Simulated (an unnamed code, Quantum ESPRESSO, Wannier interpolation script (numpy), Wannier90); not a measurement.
# 1 ML Cr on Rh(001), 1 substrate layers in the unnamed code and in Quantum ESPRESSO with Wannier90, part 2 of 2

The same cell of 1 ML Cr on Rh(001), 1 substrate layers goes through two programs. Which numbers are robust?

unnamed code, and Quantum ESPRESSO with Wannier90; PBE, plane waves, spinors with spin–orbit coupling; Wannier interpolation.

So far, Hall conductivity along the spin axis (e²/h): step 4 (interpolation on dense meshes) -0.548.

**8. Subspace and localisation**

Level of this step: PBE plane-wave DFT on spinors with spin-orbit coupling, PseudoDojo norm-conserving fully relativistic potentials; Wannier functions (Wannier90).

Wannier90 first disentangles the subspace, then fixes the gauge.

File w.win:

```
num_wann = 36
num_bands = 160
exclude_bands = 1-16
dis_win_max = 41.33
dis_froz_max = 4.47
dis_num_iter = 200
dis_conv_tol = 1e-7
dis_mix_ratio = 0.8
num_iter = 200
conv_tol = 1e-6
conv_window = 4
num_print_cycles = 50
guiding_centres = true
spinors = true
spn_formatted = true
write_u_matrices = true
begin projections
f=0.000000,0.000000,0.442782:s;p;d
f=0.500000,0.500000,0.557218:s;p;d
end projections
begin unit_cell_cart
ang
 2.68396500 0.00000000 0.00000000
 0.00000000 2.68396500 0.00000000
 0.00000000 0.00000000 15.80913200
end unit_cell_cart
begin atoms_frac
Rh 0.00000000 0.00000000 0.44278200
Cr 0.50000000 0.50000000 0.55721800
end atoms_frac
mp_grid = 5 5 1
begin kpoints
 0.0000000000 0.0000000000 0.0000000000
 0.0000000000 0.2000000000 0.0000000000
 0.0000000000 0.4000000000 0.0000000000
 ... (the rest of the uniform mesh)
end kpoints
```

On the command line:

```sh
$ OMP_NUM_THREADS=1 mpirun -n 2 wannier90.x w > wannier90.out
```

The program printed:

```text
[excerpt: banners, tables of k-points and intermediate centres left out]
                                    SYSTEM
                                    ------
                              Lattice Vectors (Ang)
                    a_1     2.683965   0.000000   0.000000
                    a_2     0.000000   2.683965   0.000000
                    a_3     0.000000   0.000000  15.809132
                   Unit Cell Volume:     113.88374  (Ang^3)
                        Reciprocal-Space Vectors (Ang^-1)
                    b_1     2.341009   0.000000   0.000000
[...]
 All done: wannier90 exiting
```

Wannier90's subspace iteration was stopped at its cap, which is common practice; the check of the interpolation is the first test of the model.

This step gave:

- gauge-invariant spread: 28.58 Å²
- diagonal spread: 0.03462 Å²
- off-diagonal spread: 7.198 Å²
- total spread: 35.81 Å²

Interpolated by postw90 (geninterp) along a path through the zone, the model misses the run's bands near the Fermi energy by 12 meV r.m.s. (78 meV at most).

**9. Interpolation on dense meshes**

The same sums are made on Wannier90's model.

A script takes Wannier90's subspace and gauge as they are, with no iterations of its own, and reads the exact spin matrices. Pairs of states closer than 0.02 eV are damped in the spin and orbital sums (the key broadening serves the optics alone). Meshes are rounded to multiples of the Wannier mesh, and the results are averaged over the point group, which imposes its zeros and equalities. The cell holds 15.8 Å along the normal, vacuum included. Logs give S/cm of that cell; tables and results give the sheet's conductance, and components with a current or field along the normal have no meaning. The axis is that of the majority spin, which the programs print as a positive magnetization.

File berry.in:

```
seed = w
model = wannier90
reduce_mesh = true
fermi_energy = 1.47098
temperature = 300
threads = 2
electrons = 15
moments = 0.000 0.000 -0.077  0.000 -0.000 3.282
meshes = 60 60 1  130 130 1  195 195 1
outer_window = -5.17 41.33
frozen_window = -5.17 4.47
broadening = 0.2
plane = -0.5 -0.5 -0.0  1 0 0  0 1 0
plane_points = 61
node_window = 0.2
node_mesh = 14
```

On the command line:

```sh
$ python berry.py berry.in
```

The program printed:

```text
Wannier interpolation of Berry-phase quantities

 bands 160, functions 36, k-points 25 (5 5 1), neighbours 6
 states in the outer window: 136 to 159; frozen: 19 to 23
 subspace: Omega_I = 28.5766 A^2 [...]; least singular value of the projections 1.53e-01; [...]; share on the trial orbitals 0.9714
 total spread 35.8087 A^2
   n      centre (A)                     spread (A^2)
   1   -0.4732    0.4761    7.2050     1.2003
   2    0.4842   -0.4802    7.1556     1.1810
   3   -0.0013    0.0022    5.8644     1.2178
   4    0.0015   -0.0011    5.8340     1.2811
   5    0.4817    0.4697    7.1888     1.2005
   6    0.0044   -0.0019    6.8200     0.8659
[...]
sums are averaged over 8 operations of the point group (4 with time reversal)
 Fermi level of the model for 15 electrons at 300 K: 1.4669 eV (-4 meV from the typed one)
 model ready after 4 s

 anomalous Hall conductivity at the Fermi level (S/cm)
   mesh            T = 0: yz          zx          xy    |  T: yz          zx          xy       seconds   points summed
   60   60    1          0.0         0.0       -67.0  |         0.0         0.0      -101.0       4.6      3600
  130  130    1          0.0         0.0       -87.6  |         0.0         0.0      -105.9       3.4      2625
  195  195    1          0.0         0.0       -83.3  |         0.0         0.0      -106.3       6.7      5250
 mesh 60 60 1: spin Hall z:xy x:yz y:zx      34.3       7.1      19.1; orbital     815.9     -70.1     317.5; Nernst   0.000   0.000  -0.709
 mesh 130 130 1: spin Hall z:xy x:yz y:zx      35.1       7.2      24.3; orbital     819.4     -70.3     311.0; Nernst   0.000   0.000  -0.751
 mesh 195 195 1: spin Hall z:xy x:yz y:zx      34.9       7.2      23.9; orbital     818.5     -70.1     313.2; Nernst   0.000   0.000  -0.706
 largest part removed by the averaging on the shifted mesh 60 60 1 (noise of model and mesh): ahc 1, shc 13, ohc 5

 at the Fermi level, T = 300 K: states below 15.000, density of states 2.343 /eV a cell
 anomalous Nernst conductivity yz zx xy (A/(m K)):     0.000     0.000    -0.706
 plasma energies xx yy zz (eV):    3.563    3.563    0.000
 spin moment of the model (muB):    0.000    0.000    3.877
 orbital moment about the atoms (muB):   0.0000   0.0000  -0.0364
 spin Hall conductivity ((hbar/e) S/cm); rows current, columns field
   x         0.0        0.0        0.0
             0.0        0.0        7.2
             0.0      -23.9        0.0
   y         0.0        0.0       -7.2
             0.0        0.0        0.0
            23.9        0.0        0.0
   z         0.0       34.9        0.0
           -34.9        0.0        0.0
             0.0        0.0        0.0
 orbital (atom-centred) Hall conductivity ((hbar/e) S/cm); rows current, columns field
   x         0.0        0.0        0.0
             0.0        0.0      -70.1
             0.0     -313.2        0.0
   y         0.0        0.0       70.1
             0.0        0.0        0.0
           313.2        0.0        0.0
   z         0.0      818.5        0.0
          -818.5        0.0        0.0
             0.0        0.0        0.0
 Berry curvature dipole D_ab:   0.0000  -0.0238   0.0000   0.0238   0.0000   0.0000   0.0000   0.0000   0.0000

[...]
curvature map on 61 x 61 points: largest |Omega| x y z (A^2)       15.4       15.5      115.7

 touching points of neighbouring bands within 0.2 eV: 0 found (1 s; the search isn't exhaustive)
    k (fractional)              lower band  E-EF (eV)  Chern number

 done after 22 s
```

Run time: 23 s. Hardware: 2 threads; peak memory 0.34 GiB.

The model follows the run's bands within 1.5 eV of the Fermi energy to 12 meV r.m.s. and 78 meV at worst, inside the 50 and 400 meV that were set as limits.

On the meshes from coarse to fine the Hall conductance at 300 K reads -0.412, -0.432 and -0.434 e²/h. The last step changes it by under 1 %, so at the Fermi energy the sum has settled for this model.

On the meshes from coarse to fine the spin Hall component z:xy at 300 K reads 0.140, 0.143 and 0.142 (hbar/e) e²/h. The last step changes it by under 1 %, so at the Fermi energy the sum has settled for this model.

**10. Side by side**

Potentials: norm-conserving in the unnamed code, norm-conserving in Quantum ESPRESSO (the same PseudoDojo files). Cutoffs 1020 and 1088.5 eV, self-consistent meshes 8×8×1 and 8×8×1, smearing 0.05 and 0.05 eV.

| quantity | unnamed code | Quantum ESPRESSO |
| --- | --- | --- |
| Hall conductivity, xy (e²/h) | -0.548 | -0.434 |
| Nernst conductivity, xy (nA/K) | -1.573 | -1.116 |
| spin Hall conductivity ((hbar/e) e²/h) | 0.111 | 0.142 |
| miss along the path near the Fermi energy, r.m.s. (eV) | 0.01246 | 0.0119 |

The runs together. Anomalous Hall conductivity against shift of the Fermi energy, zero at the neutral filling:

| shift of the Fermi energy (eV) | unnamed code (e²/h) | Quantum ESPRESSO (e²/h) |
| --- | --- | --- |
| -1.50 | -0.487 | -0.468 |
| -1.25 | 3.68 | 3.44 |
| -1.00 | 3.85 | 3.83 |
| -0.75 | 0.604 | 0.644 |
| -0.50 | -0.488 | -0.455 |
| -0.25 | -0.063 | -0.253 |
| 0.00 | -0.548 | -0.434 |
| 0.25 | -0.59 | -0.567 |
| 0.50 | -1.49 | -1.69 |
| 0.75 | -0.671 | -0.516 |
| 1.00 | -1.06 | -0.032 |
| 1.25 | -0.082 | -0.135 |
| 1.50 | 0.119 | -0.053 |

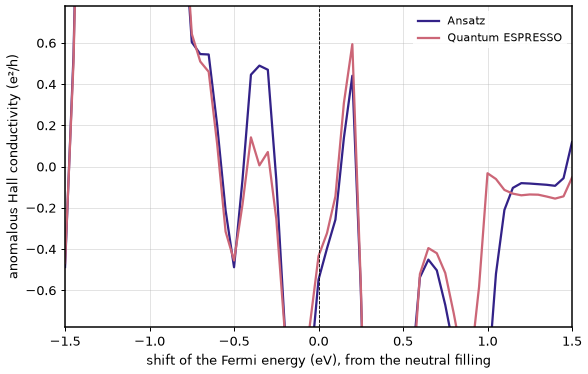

Anomalous Hall conductivity against shift of the Fermi energy.

**11. A check by hand**

The log gives -106.3 S/cm for a cell 15.81 Å high. A sheet's conductance is that value times the height: -106.3 S/cm × 15.81×10⁻⁸ cm = -1.681×10⁻⁵ S. One quantum is e²/h = 3.874×10⁻⁵ S, so the sheet carries -0.434 e²/h, whatever the vacuum.

**12. What came out**

* Hall conductivity, xy, the unnamed code: -0.548 e²/h
* Hall conductivity, xy, Quantum ESPRESSO: -0.434 e²/h
* spin Hall conductivity, the unnamed code: 0.111 (hbar/e) e²/h
* spin Hall conductivity, Quantum ESPRESSO: 0.142 (hbar/e) e²/h

What this shows: The Hall conductivities, -0.548 and -0.434, differ by 21 % of the larger, more than the last mesh step of either sum. The cause can lie in the models or in the self-consistent states themselves; these runs don't tell which. The spin Hall conductivities, 0.111 and 0.142, differ by 22 % of the larger, more than the last mesh step of either sum. The cause can lie in the models or in the self-consistent states themselves; these runs don't tell which. A shift of the Fermi energy by ±0.1 eV moves the largest component of the unnamed-code model between -1.36 and -0.257 e²/h, so doping, disorder or another functional can change it much. Leaving out the off-diagonal position elements (the tight-binding limit) moves the Hall vector by 1.8 %. Over the scan the two curves (xy) lie furthest apart at a shift of 1.00 eV (-1.06 against -0.032), which is 23 % of the larger curve's peak. Both models are summed by one script on like meshes, so this tests the states and the Wannier functions, not the sum. The spin operators differ too: projected for the unnamed code, exact for Quantum ESPRESSO. The self-consistent runs give net moments of 3.86 and 3.86 μB a cell. In the results only the spin Hall component with the spin along the moments is given; where spin–orbit splittings are small, it also hangs on the damping of close pairs (0.02 eV here). Only the intrinsic part is computed; wherever there are carriers, scattering adds side-jump and skew parts of either sign. The typed magnetic state was kept; it was not shown to be the lowest, and a real sample may order otherwise. The atoms were not relaxed.

[Logs and program files are shortened in this print: banners, set-up blocks, solver, clock and traceback lines can be left out without a mark of their own.]

[Logs are printed without paths, hosts, clocks, repeated set-up lines and the standing remarks that a program may print on its own settings, such as how far it seeks lower states.]

[Hosts, paths, dates, database ids (printed as entryN), source tags and the programs' standing remarks are cut or masked in the printed files.]

[Where a cell is said to come from a database of computed structures, the database is the Materials Project.]

[Lattice constants of own cells that a recipe calls measured were typed without a cited source.]

[This study's Quantum ESPRESSO runs used version 7.5.]
